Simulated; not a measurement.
# Layer-resolved density of states of 2H-MoSe₂ under Hf₂CF₂ MXene

The density of states of 2H-MoSe₂ under Hf₂CF₂ MXene, projected onto the atoms of each layer (PBE-D4, 18 × 18 k-points in the plane). Symbols along the top name the layers, the dashed line is the Fermi level. The brightest or darkest 1 % of values share one colour.

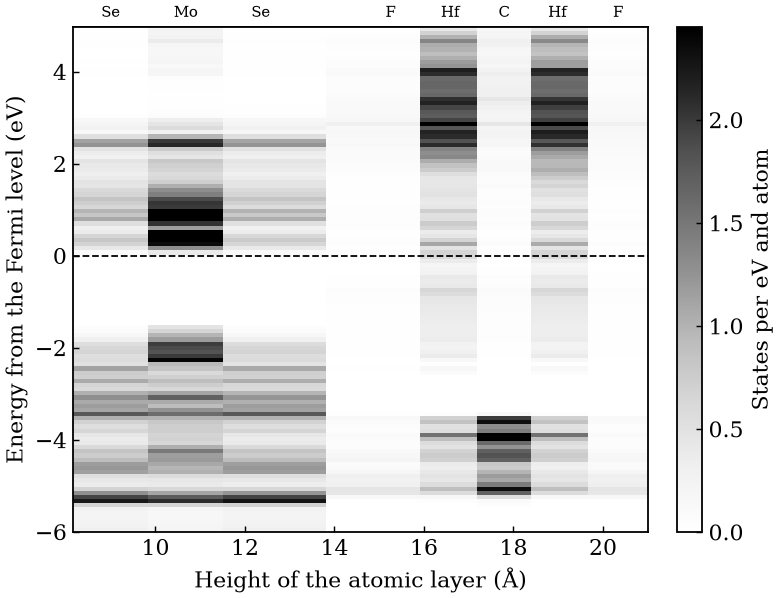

Within 1 eV of the Fermi level the Mo layer at 10.7 Å has the most states, 1.25 per eV and atom, and the F layers at 15.3 and 20.3 Å the fewest, 0.04. Spin–orbit coupling is left out. Both sheets share one cell in the plane, so at least one of them is strained.

Values given without a source come from calculations.

The run (SCF, bands and DOS, PBE-D4, Hf2MoCSe2F2, 8 atoms, k-mesh 18×18×1, cutoff 420 eV) took 1.7 min on 4 threads of Arm Neoverse N1, shared host.
